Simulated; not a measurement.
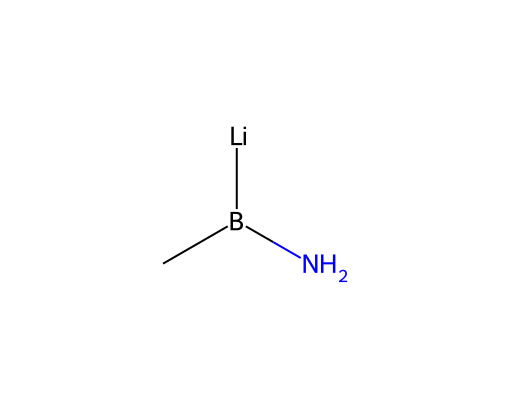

The drawing above gives the connectivity. The geometry was computed by an optimisation with PBE0-D4/def2-TZVP. No frequency run is at hand to confirm it as a minimum.

Describe the 3D structure.

It has 9 atoms: 1 carbon, 5 hydrogen, 1 boron, 1 lithium and 1 nitrogen (CH5BLiN). SMILES: `[Li][B](C)N`. The point group is Cs. Coordination: 1 B trigonal planar; 1 C tetrahedral; 1 N trigonal planar.

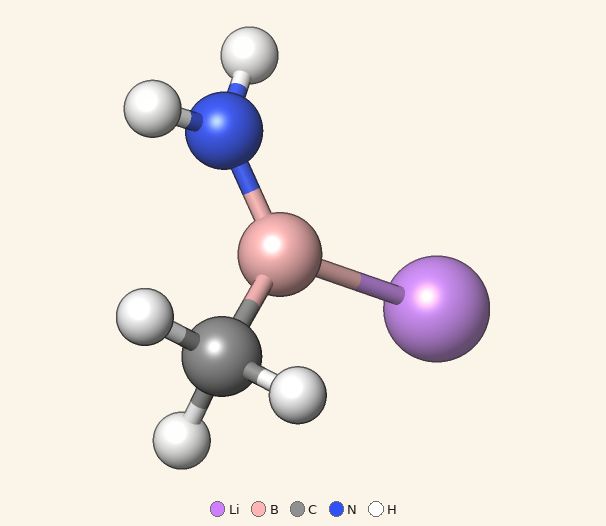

Cost: a run of the PBE0-D4/def2-TZVP relaxation behind this (9 atoms in its input) took 2.2 min of wall time on 2 threads of Intel Xeon at 2.5 GHz. The host was shared, and the program was a development build.
